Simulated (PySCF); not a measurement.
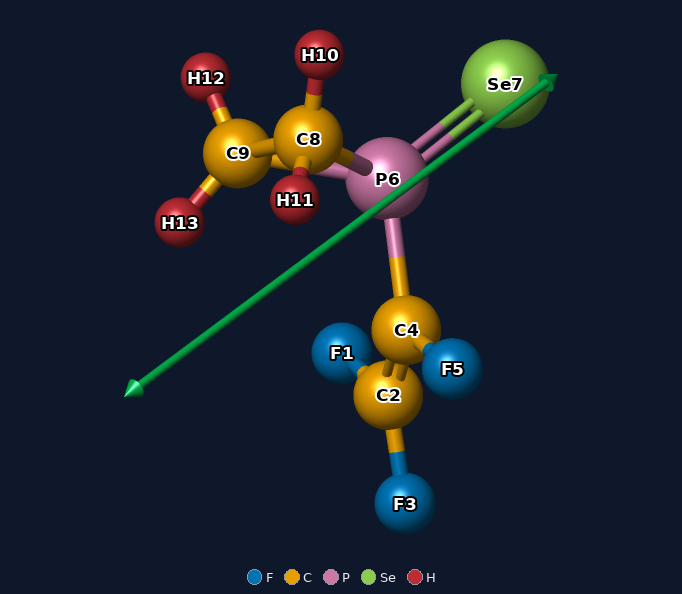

The double arrow shows the direction of the transition dipole to excited singlet state 6 (its length means nothing). The computed structure is the end point of a GFN2-xTB optimisation. No frequency run is at hand to confirm it as a minimum. Properties computed with TDDFT ωB97X-D/def2-SVPD, vertical, gas phase, core orbitals frozen in the response (PySCF 2.14.0).

How is the transition polarised?

Answer. Nearly parallel to the P6–Se7 bond.

Where does the transition lie, and how strong is it?

Answer. 6.03 eV (206 nm), oscillator strength 0.064, of mixed character, with the largest part HOMO−1 → LUMO+2 (weight 0.42); transition dipole 1.67 D.

The geometry is semi-empirical. Around P, Se such bond lengths and angles can be off by a tenth of an ångström or more and by several degrees, and values that hang on the shape move with them.

Run time: the TDDFT wB97X-D/def2-SVPD run behind this (13 atoms in its input) needed 74 s on one thread of Arm Neoverse V1, with a peak memory of 1.2 GiB. The host was shared, so the time is rough.
